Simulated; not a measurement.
## Scatterers in a linear Nb chain

Wanted: T(E), conductance and thermopower of the chain with each of a few defects.

Method: DFT PBE, plane waves, PAW; relaxation of a chain's period, in the first sound run; inputs show where later runs differ.

**1. The starting structure**

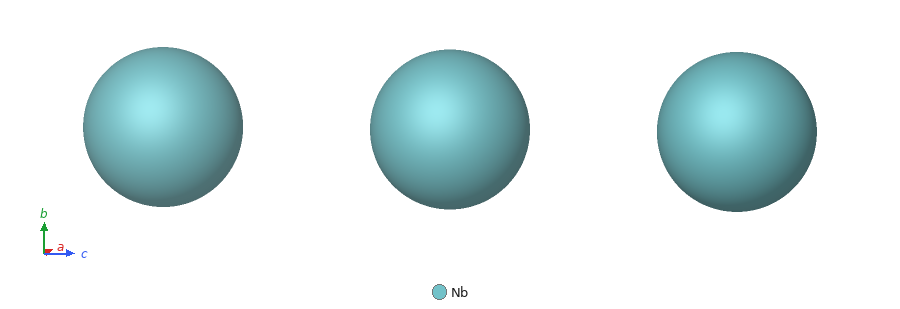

Start, viewed from the side, with the c axis across the page; niobium teal. 1×1×2 cells are drawn. Some periodic images of atoms are drawn too.

The cell holds 1 atom: 1 Nb. Its edges and angles: a = 7.500 Å, b = 7.500 Å, c = 3.050 Å, α = 90.0°, β = 90.0°, γ = 90.0°. Vacuum lies along a and b. The structure's axis is c.

**2. Relaxing the period**

Band widths follow the bond lengths, so the chain is relaxed first. The atoms and the third cell vector are free; the box across stays fixed as vacuum. Moments are seeded so that a magnetic state can form if it lies lower. A Fermi-Dirac smearing is set since the result may be a metal. The pressure printed is a third of the stress's trace over the whole box, vacuum included; only the stress along the axis is relaxed.

input.yaml reads:

```yaml
crystal:
  lattice:
    - [7.5, 0.0, 0.0]
    - [0.0, 7.5, 0.0]
    - [0.0, 0.0, 3.0504]
  atoms:
    - { symbol: Nb, position: [0.5, 0.5, 0.0], spin: 2.0 }
magnetization:
  spin_polarized: true
kpoints:
  mp_grid: { grid: [1, 1, 27] }
scf:
  occupations: { method: fermi_dirac, width: 0.05 }
hamiltonian:
  xc: pbe
relax:
  cell: { fix: [a, b, alpha, beta, gamma] }
  max_steps: 60
```

Command:

```sh
dft run input.yaml --threads 4 --pin off --max-ram 8192MiB --backend cpu --events-out ev --progress --plain --runs-dir out
```

Numbers of over 12 decimals in the logs are rounded to 6 here.

The program printed:

```text
Engine: dft, x86_64-unknown-linux-gnu
Pseudopotentials: kind: paw
Pseudopotential: Nb, paw, valence charge 13, recommended cutoff 420 eV (normal), Nb.paw
Functional definition: PBE
  parameter kappa = 0.804
  parameter beta = 0.066725
  exchange = pbe_x(kappa = kappa, mu = beta*pi^2/3)
  correlation = pbe_c(beta = beta)
Crystal: 1 atoms, lattice volume = 171.585 Å³
Basis set: ecut = 420 eV, 3363 PW (Γ), exchange–correlation on 108×108×48 points (8 copies of the dense FFT grid, shifted against one another)
Bands: 12, of which v1, the nominal top of the filled ones, is band 7 counted from 1 (6 counted from 0)
Symmetry: 16 space group operations
Space group: P4/mmm (ITA 123), of the structure as read, at distance tolerance 5.6e-5 Å
Magnetic group: BNS 123.339 (UNI 999), of the structure as read, at distance tolerance 5.6e-5 Å
k-points: 14 of 27
Non-local potential: Nb, projectors of the file, l = 0: 3, l = 1: 2, l = 2: 2, l = 3: 1
PAW form: soft (Blöchl's): semilocal exchange-correlation on the pseudo side does not see the compensation charge
PAW one-centre angular grid: Nb, 590 points (default); XC on 64 Gauss nodes
Initial density: superposition of atomic densities (neutral atoms: chi_scale 0, normalization atom)
Starting moments: Σ|m| = 2 μB on 1 of 1 site
Initial wavefunctions: pseudopotential atomic-orbital guess
Functional: x = pbe(κ = 0.804, μ = 0.219515), c = pbe(β = 0.066725)
SCF iter   1: F=—  HF=-4546.675791 eV  |F-HF|=—  |Δ(HF+E_count)|=         —  Δρ=1.12e-2 (↑7.26e-3 ↓1.12e-2)  dr2=7.54e-1  dr2_m=2.93e-2  M=2.364 μB ∫|m|=2.364 μB  β_m=0.30  ethr=3.10e-3  ⟨swp⟩=5.1  Hψ=1765  notcnv=0
Mixer restart at iter 1: flushing history
preconditioner: auto → LDOS  [metal: Δε(μ)=0.019 eV  Ē_g=2.938 eV  σ=0.050 eV  W_gap=0.09  n_scr=12 (ndim 8)  ℏωp=6.3 eV  f_vac=0.568  D(μ)=4.94/eV (n_scr^D=30)]
spin=Collinear: LDOS preconditioning applied to the charge; magnetization (m = ρ↑ − ρ↓) channel mixes plain (no charge-response kernel on spin).
SCF iter   2: F=—  HF=-4546.633351 eV  |F-HF|=—  |Δ(HF+E_count)|=   4.24e-2  Δρ=8.62e-3 (↑5.04e-3 ↓8.62e-3)  dr2=3.69e-1  dr2_m=2.46e-2  M=2.461 μB ∫|m|=2.461 μB  β_m=0.63  ethr=3.10e-3  ⟨swp⟩=2.0  Hψ=680  notcnv=0  defer=5
SCF iter   3: F=—  HF=-4546.701617 eV  |F-HF|=—  |Δ(HF+E_count)|=   6.83e-2  Δρ=4.06e-3 (↑4.06e-3 ↓2.79e-3)  dr2=2.34e-2  dr2_m=1.20e-2  M=2.795 μB ∫|m|=2.795 μB  β_m=0.82  ethr=2.83e-3  ⟨swp⟩=2.4  Hψ=582  notcnv=0  defer=5
SCF iter   4: F=—  HF=-4546.976725 eV  |F-HF|=—  |Δ(HF+E_count)|=         —  Δρ=1.12e-2 (↑1.10e-2 ↓1.12e-2)  dr2=8.01e-2  dr2_m=1.70e-1  M=3.912 μB ∫|m|=3.912 μB  β_m=1.00  ethr=1.80e-4  ⟨swp⟩=2.7  Hψ=726  notcnv=0  defer=5
Mixer restart at iter 4: flushing history
SCF iter   5: F=—  HF=-4546.927661 eV  |F-HF|=—  |Δ(HF+E_count)|=   4.91e-2  Δρ=1.54e-3 (↑1.51e-3 ↓1.54e-3)  dr2=1.43e-2  dr2_m=1.37e-3  M=4.024 μB ∫|m|=4.024 μB  β_m=0.82  ethr=3.85e-4  ⟨swp⟩=2.3  Hψ=689  notcnv=0  defer=7
SCF iter   6: F=—  HF=-4546.943526 eV  |F-HF|=—  |Δ(HF+E_count)|=   1.59e-2  Δρ=7.79e-4 (↑7.79e-4 ↓4.75e-4)  dr2=1.03e-3  dr2_m=3.47e-4  M=4.036 μB ∫|m|=4.036 μB  β_m=0.82  ethr=1.10e-4  ⟨swp⟩=2.5  Hψ=737  notcnv=0  defer=10
SCF iter   7: F=—  HF=-4546.944948 eV  |F-HF|=—  |Δ(HF+E_count)|=   1.42e-3  Δρ=2.06e-4 (↑1.75e-4 ↓2.06e-4)  dr2=8.79e-5  dr2_m=4.12e-5  M=4.038 μB ∫|m|=4.038 μB  β_m=0.89  ethr=7.96e-6  ⟨swp⟩=2.1  Hψ=606  notcnv=0  defer=10
SCF iter   8: F=—  HF=-4546.945236 eV  |F-HF|=—  |Δ(HF+E_count)|=   2.88e-4  Δρ=5.61e-5 (↑5.57e-5 ↓5.61e-5)  dr2=7.59e-6  dr2_m=3.42e-6  M=4.038 μB ∫|m|=4.038 μB  β_m=0.95  ethr=6.76e-7  ⟨swp⟩=2.5  Hψ=589  notcnv=0  defer=10
SCF iter   9: F=—  HF=-4546.945262 eV  |F-HF|=—  |Δ(HF+E_count)|=   2.61e-5  Δρ=1.44e-5 (↑1.44e-5 ↓7.82e-6)  dr2=4.62e-7  dr2_m=1.07e-7  M=4.038 μB ∫|m|=4.038 μB  β_m=0.93  ethr=5.84e-8  ⟨swp⟩=2.5  Hψ=545  notcnv=0  defer=10
SCF iter  10: F=—  HF=-4546.945263 eV  |F-HF|=—  |Δ(HF+E_count)|=   7.31e-7  Δρ=5.86e-6 (↑5.86e-6 ↓1.82e-6)  dr2=4.09e-8  dr2_m=1.60e-8  M=4.039 μB ∫|m|=4.039 μB  β_m=0.96  ethr=3.56e-9  ⟨swp⟩=2.3  Hψ=480  notcnv=0  defer=10
SCF iter  11: F=-4546.945263 eV  HF=-4546.945263 eV  |F-HF|=2.83e-9  |Δ(HF+E_count)|=   1.09e-7  Δρ=3.38e-6 (↑3.38e-6 ↓4.39e-7)  dr2=7.50e-9  dr2_m=4.78e-9  M=4.039 μB ∫|m|=4.039 μB  ethr=3.15e-10  ⟨swp⟩=2.2  Hψ=1096  notcnv=0
SCF 1 converged in 11 iterations: F = -4546.945263 eV  dr2 = 7.50e-9
  greatest PAW one-centre occupation: 0.998 electrons in one spin orbital (limit 2), on the Nb atom at site 0 (counted from 0), in its partial waves of l = 0
relax step   1: F+E_penalty+E_count = -4546.94526263 eV  Δ(F+E_penalty+E_count) = +0.000e0 eV  max|allowed force component| = 0.000e0 eV/Å  Δτ_max = 0.0000 Å  P = -0.938 GPa  Ω = 171.585 Å³  fix = [a, b, alpha, beta, gamma]  reactions: a -0.234, b -0.234 GPa  (11 SCF iters, dr2 threshold 1.00e-7 eV, accepted)
Crystal: 1 atoms, lattice volume = 164.859 Å³
Basis set: ecut = 420 eV, 3249 PW (Γ), exchange–correlation on 108×108×48 points (8 copies of the dense FFT grid, shifted against one another)
Initial density: handed on by an earlier stage of this run
Starting moments: Σ|m| = 2 μB on 1 of 1 site; this step starts from the density that it was given
Initial wavefunctions: those handed on with the density
iter 1 solved again at ethr=3.11e-5 eV; its pass at ethr=3.10e-3 eV (dr2=4.04e-3 eV) is discarded
SCF iter   1: F=—  HF=-4547.021962 eV  |F-HF|=—  |Δ(HF+E_count)|=         —  Δρ=1.74e-3 (↑1.74e-3 ↓1.34e-3)  dr2=4.87e-3  dr2_m=2.84e-3  M=3.939 μB ∫|m|=3.939 μB  β_m=0.65  ethr=3.11e-5  ⟨swp⟩=2.1  Hψ=2492  notcnv=0
preconditioner: auto → LDOS  [metal: Δε(μ)=0.033 eV  Ē_g=3.560 eV  σ=0.050 eV  W_gap=0.16  n_scr=8 (ndim 8)  ℏωp=6.5 eV  f_vac=0.591  D(μ)=4.00/eV (n_scr^D=20)]
spin=Collinear: LDOS preconditioning applied to the charge; magnetization (m = ρ↑ − ρ↓) channel mixes plain (no charge-response kernel on spin).
SCF iter   2: F=—  HF=-4547.024025 eV  |F-HF|=—  |Δ(HF+E_count)|=   2.06e-3  Δρ=6.76e-4 (↑6.76e-4 ↓4.29e-4)  dr2=9.09e-4  dr2_m=2.67e-4  M=3.988 μB ∫|m|=3.988 μB  β_m=0.53  ethr=3.11e-5  ⟨swp⟩=2.5  Hψ=570  notcnv=0
SCF iter   3: F=—  HF=-4547.024604 eV  |F-HF|=—  |Δ(HF+E_count)|=   5.78e-4  Δρ=3.58e-4 (↑3.36e-4 ↓3.58e-4)  dr2=1.97e-4  dr2_m=1.16e-4  M=4.006 μB ∫|m|=4.006 μB  β_m=0.77  ethr=7.00e-6  ⟨swp⟩=2.0  Hψ=447  notcnv=0
SCF iter   4: F=—  HF=-4547.024957 eV  |F-HF|=—  |Δ(HF+E_count)|=   3.53e-4  Δρ=8.72e-5 (↑8.72e-5 ↓7.42e-5)  dr2=1.13e-5  dr2_m=6.44e-6  M=4.016 μB ∫|m|=4.016 μB  β_m=0.85  ethr=1.52e-6  ⟨swp⟩=2.0  Hψ=577  notcnv=0
[...]
relax step   4: F+E_penalty+E_count = -4547.56432519 eV  Δ(F+E_penalty+E_count) = -3.090e-1 eV  max|allowed force component| = 0.000e0 eV/Å  Δτ_max = 0.0000 Å  P = -2.059 GPa  Ω = 148.129 Å³  energy of the carried Pulay correction = +5.417e-4 eV  fix = [a, b, alpha, beta, gamma]  reactions: a -0.327, b -0.327 GPa  (9 SCF iters, dr2 threshold 1.00e-7 eV, accepted)
[...]
relax step   5: F+E_penalty+E_count = -4547.80543210 eV  Δ(F+E_penalty+E_count) = -2.411e-1 eV  max|allowed force component| = 0.000e0 eV/Å  Δτ_max = 0.0000 Å  P = -1.479 GPa  Ω = 139.765 Å³  energy of the carried Pulay correction = +7.494e-4 eV  fix = [a, b, alpha, beta, gamma]  reactions: a -0.345, b -0.345 GPa  (9 SCF iters, dr2 threshold 1.00e-7 eV, accepted)
[...]
relax step   6: F+E_penalty+E_count = -4547.93959635 eV  Δ(F+E_penalty+E_count) = -1.342e-1 eV  max|allowed force component| = 0.000e0 eV/Å  Δτ_max = 0.0000 Å  P = -0.478 GPa  Ω = 131.400 Å³  energy of the carried Pulay correction = +9.658e-4 eV  fix = [a, b, alpha, beta, gamma]  reactions: a -0.375, b -0.375 GPa  (17 SCF iters, dr2 threshold 1.00e-7 eV, accepted)
[...]
relax step   7: F+E_penalty+E_count = -4547.94332249 eV  Δ(F+E_penalty+E_count) = -3.726e-3 eV  max|allowed force component| = 0.000e0 eV/Å  Δτ_max = 0.0000 Å  P = -0.323 GPa  Ω = 130.039 Å³  energy of the carried Pulay correction = +1.002e-3 eV  fix = [a, b, alpha, beta, gamma]  reactions: a -0.375, b -0.375 GPa  (11 SCF iters, dr2 threshold 1.00e-7 eV, accepted)
[...]
relax step   8: F+E_penalty+E_count = -4547.94390056 eV  Δ(F+E_penalty+E_count) = -5.781e-4 eV  max|allowed force component| = 0.000e0 eV/Å  Δτ_max = 0.0000 Å  P = -0.265 GPa  Ω = 129.363 Å³  energy of the carried Pulay correction = +1.020e-3 eV  fix = [a, b, alpha, beta, gamma]  reactions: a -0.374, b -0.374 GPa  (10 SCF iters, dr2 threshold 1.00e-7 eV, accepted)
Basis set: ecut = 420 eV, 2527 PW (Γ), exchange–correlation on 108×108×32 points (8 copies of the dense FFT grid, shifted against one another)
Initial wavefunctions: pseudopotential atomic-orbital guess (no wavefunctions were taken with the density)
iter 1 solved again at ethr=1.97e-7 eV; its pass at ethr=3.10e-3 eV (dr2=2.56e-5 eV) is discarded
SCF iter   1: F=—  HF=-4547.943519 eV  |F-HF|=—  |Δ(HF+E_count)|=         —  Δρ=4.66e-5 (↑4.66e-5 ↓4.66e-5)  dr2=1.41e-6  dr2_m=1.15e-11  M=0.000 μB ∫|m|=0.000 μB  β_m=0.65  ethr=1.97e-7  ⟨swp⟩=3.9  Hψ=3116  notcnv=0
preconditioner: auto → LDOS  [metal: Δε(μ)=0.057 eV  Ē_g=4.697 eV  σ=0.050 eV  W_gap=0.28  n_scr=8 (ndim 8)  ℏωp=7.3 eV  f_vac=0.590  D(μ)=2.28/eV (n_scr^D=12)]
spin=Collinear: LDOS preconditioning applied to the charge; magnetization (m = ρ↑ − ρ↓) channel mixes plain (no charge-response kernel on spin).
SCF iter   2: F=—  HF=-4547.943521 eV  |F-HF|=—  |Δ(HF+E_count)|=   1.84e-6  Δρ=1.72e-5 (↑1.71e-5 ↓1.72e-5)  dr2=2.40e-7  dr2_m=4.76e-12  M=0.000 μB ∫|m|=0.000 μB  β_m=0.62  ethr=1.08e-8  ⟨swp⟩=2.1  Hψ=501  notcnv=0
SCF iter   3: F=—  HF=-4547.943521 eV  |F-HF|=—  |Δ(HF+E_count)|=   3.68e-7  Δρ=2.72e-6 (↑2.71e-6 ↓2.72e-6)  dr2=1.36e-8  dr2_m=1.85e-12  M=0.000 μB ∫|m|=0.000 μB  β_m=0.71  ethr=1.85e-9  ⟨swp⟩=2.6  Hψ=500  notcnv=0
SCF iter   4: F=—  HF=-4547.943521 eV  |F-HF|=—  |Δ(HF+E_count)|=   5.08e-8  Δρ=9.94e-7 (↑9.94e-7 ↓9.92e-7)  dr2=3.01e-9  dr2_m=8.03e-13  M=0.000 μB ∫|m|=0.000 μB  β_m=0.80  ethr=1.04e-10  ⟨swp⟩=3.0  Hψ=526  notcnv=0
SCF iter   5: F=—  HF=-4547.943521 eV  |F-HF|=—  |Δ(HF+E_count)|=   2.26e-9  Δρ=3.89e-7 (↑3.89e-7 ↓3.89e-7)  dr2=5.58e-10  dr2_m=3.20e-13  M=0.000 μB ∫|m|=0.000 μB  β_m=0.86  ethr=2.32e-11  ⟨swp⟩=1.5  Hψ=370  notcnv=0
SCF iter   6: F=—  HF=-4547.943521 eV  |F-HF|=—  |Δ(HF+E_count)|=   4.72e-8  Δρ=9.79e-8 (↑9.79e-8 ↓9.56e-8)  dr2=1.31e-11  dr2_m=8.18e-14  M=0.000 μB ∫|m|=0.000 μB  β_m=0.77  ethr=4.29e-12  ⟨swp⟩=2.2  Hψ=456  notcnv=0
SCF iter   7: F=—  HF=-4547.943521 eV  |F-HF|=—  |Δ(HF+E_count)|=  2.91e-11  Δρ=2.66e-8 (↑2.66e-8 ↓2.13e-8)  dr2=1.67e-12  dr2_m=3.44e-14  M=0.000 μB ∫|m|=0.000 μB  β_m=0.87  ethr=1.00e-12  ⟨swp⟩=1.0  Hψ=336  notcnv=0
SCF iter   8: F=-4547.943521 eV  HF=-4547.943521 eV  |F-HF|=0.00e0  |Δ(HF+E_count)|=  1.82e-12  Δρ=8.44e-9 (↑8.44e-9 ↓7.81e-9)  dr2=3.70e-13  dr2_m=6.66e-15  M=0.000 μB ∫|m|=0.000 μB  ethr=1.00e-12  ⟨swp⟩=4.1  Hψ=1220  notcnv=0
the starting moments were not kept: the SCF closed with an absolute magnetisation of 5.5e-7 μB, where they sum to 2 μB in size (1 site). That is at most 0.1 of that sum. Measured as dr2_m measures the in/out step, that magnetisation stands 6.9e-14 eV from none, at or under the dr2_threshold of 1.0e-11 eV: it is no larger than a step whose dr2_m would equal this threshold.
SCF 9 converged in 8 iterations: F = -4547.943521 eV  dr2 = 3.70e-13
relax step   9: F+E_penalty+E_count = -4547.94352107 eV  Δ(F+E_penalty+E_count) = +3.795e-4 eV  max|allowed force component| = 0.000e0 eV/Å  Δτ_max = 0.0000 Å  P = -0.266 GPa  Ω = 129.363 Å³  fix = [a, b, alpha, beta, gamma]  reactions: a -0.374, b -0.374 GPa  stress off target by 5.00e-2 GPa on what of the cell is left free  SCF on the basis re-selected at this cell (its energy is not comparable with the rows above)  (8 SCF iters)
basis re-selected at this cell: Δ(F+E_penalty+E_count) = +3.795e-4 eV, ΔP = -0.002 GPa vs the last step (what re-selecting the basis moved, of the pressure what is left beyond the Pulay correction that the steps carried, after the strain that the cell walked since its last selection, with what the two solves' SCF thresholds leave and, on support functions, any second-order correction that the steps lacked; it is no measure of the basis error at this ecutwfc). The dense FFT grid was sized anew with the basis: this SCF ran on 54×54×16 points, the steps before it on 54×54×24, so part of this shift can come from that change (see relax.cell in the input reference). [rest of the remark cut]
SCF converged after 8 iterations
Magnetization: 0.0000 μB (6.5000 up, 6.5000 down)
Absolute magnetization: 0.0000 μB (∫|ρ↑−ρ↓|, with the PAW one-centre terms)
Spin contamination: 0.0000 ħ² per cell (⟨S²⟩ above its minimum at these occupations)
Per-site moments (μB) at R_I (Å): [(2.7336380030663114e-7, 0.948665)]
Free energy (F): -4547.943521 eV
Harris-Foulkes:  -4547.943521 eV  (|F-HF|=0.00e0)
Internal energy: -4547.924824 eV  (E = F + TS)
E sigma→0 (E₀):  -4547.934173 eV
Entropy (-TS):   -0.018697 eV (-18.697 meV/atom)
Fermi energy:    -0.983153 eV
--- Per-component energies (eV) ---
  E_band       = -314.200379
  E_kinetic    = 394.449152
  E_local      = -2608.122833  (includes V_loc(G=0)·N_el)
  E_nonlocal   = 125.464966
  E_hartree    = 1045.815519
  E_xc         = -171.848705
  E_vxc        = -207.961517  (∫ρ·V_xc dr)
  E_paw        = -3075.089678  (= ΣΔE_a)
  E_vpaw       = -109.661164  (= ΣTr[D̂ρ^β])
  E_aug_tail   = 0.000007  (compensation charges beyond the density's cutoff)
  E_ewald      = -258.593252
  E_smearing   = -0.018697  (= −TS)
  E_closure    = -0.000000  (closes the sum)
  Σ components = -4547.943521   (vs F -4547.943521, Δ=0.00e0)
--- Forces (eV/Å), atoms counted from 1 ---
  atom   1  Nb     0.00000000     0.00000000     0.00000000
  max |Σ_I F_I| component: 1.01e-28 eV/Å
--- Stress (GPa, compression-positive) ---
       -0.374472       0.000000       0.000000
        0.000000      -0.374472       0.000000
        0.000000       0.000000      -0.049959
  P = ⅓ Tr σ = -0.2663 GPa (-2.663 kbar)
--- Relaxed structure (8 steps of the walk, 8 accepted, 1 SCFs on fresh bases) ---
  F+E_penalty+E_count = -4547.94352107 eV   max|allowed force component| = 0.000e0 eV/Å   (the final SCF, on the basis selected at the relaxed cell)
  cell:  # Å, volume = 129.3634 Å³
    - [7.5, 0.0, 0.0]
    - [0.0, 7.5, 0.0]
    - [0.0, 0.0, 2.299794]
  atoms:
    - { symbol: Nb, position: [0.5, 0.5, 0.0] }
```

Run time: 9.2 s. Hardware: 4 threads of Intel Xeon Platinum 8375C at 2.90GHz (Ice Lake), shared host; peak memory 0.51 GiB.

Relaxation path:

```tsv
step	energy less that of the first step (eV)	largest force component (eV/Å)	pressure (GPa)	volume (Å³)
1	0.0000	0.0000	-0.94	171.58
2	-0.0797	0.0000	-0.63	164.86
3	-0.3101	0.0000	-2.12	156.49
4	-0.6191	0.0000	-2.06	148.13
5	-0.8602	0.0000	-1.48	139.76
6	-0.9943	0.0000	-0.48	131.40
7	-0.9981	0.0000	-0.32	130.04
8	-0.9986	0.0000	-0.26	129.36
9*	-0.9983	0.0000	-0.27	129.36
```

Relaxation steps marked * repeat the geometry before them on a plane-wave basis chosen anew for their cell, so energy and pressure can jump there.

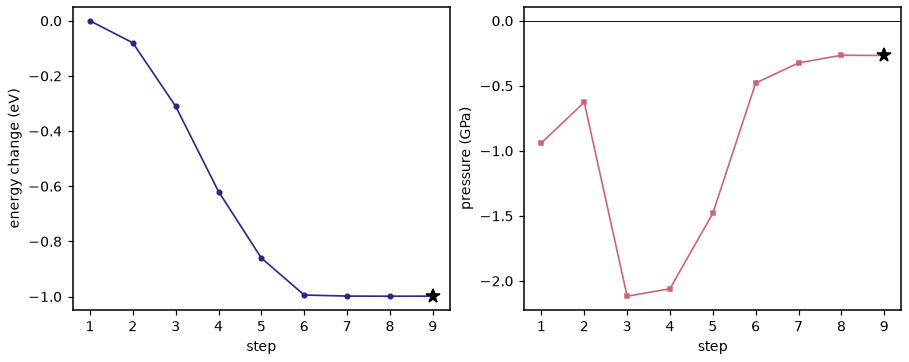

Energy and pressure along the relaxation. Stars mark steps on a basis chosen anew.

```tsv
cell as run	before	after	change
c (Å)	3.050	2.300	-24.6 %
```

The relaxed structure:

```xyz
1
Lattice="7.5000 0.0000 0.0000 0.0000 7.5000 0.0000 0.0000 0.0000 2.2998" Properties=species:S:1:pos:R:3
Nb    3.7500    3.7500    0.0000
```

This step gave:

| Item | Value |
| --- | --- |
| energy at zero smearing | -4547.9342 eV |
| cell length along the wire | 2.300 Å |

The cell's length comes to 2.300 Å with no moment. That is -25 % against the start, more than a small adjustment.

The cell shrank by 24.6 % in its periodic edges.

(Continued in part 2 of 5.)

[Logs are printed without paths, hosts, clocks, repeated set-up lines and the standing remarks that a program may print on its own settings, such as how far it seeks lower states.]

[Hosts, paths, dates, database ids (printed as entryN), source tags and the programs' standing remarks are cut or masked in the printed files.]
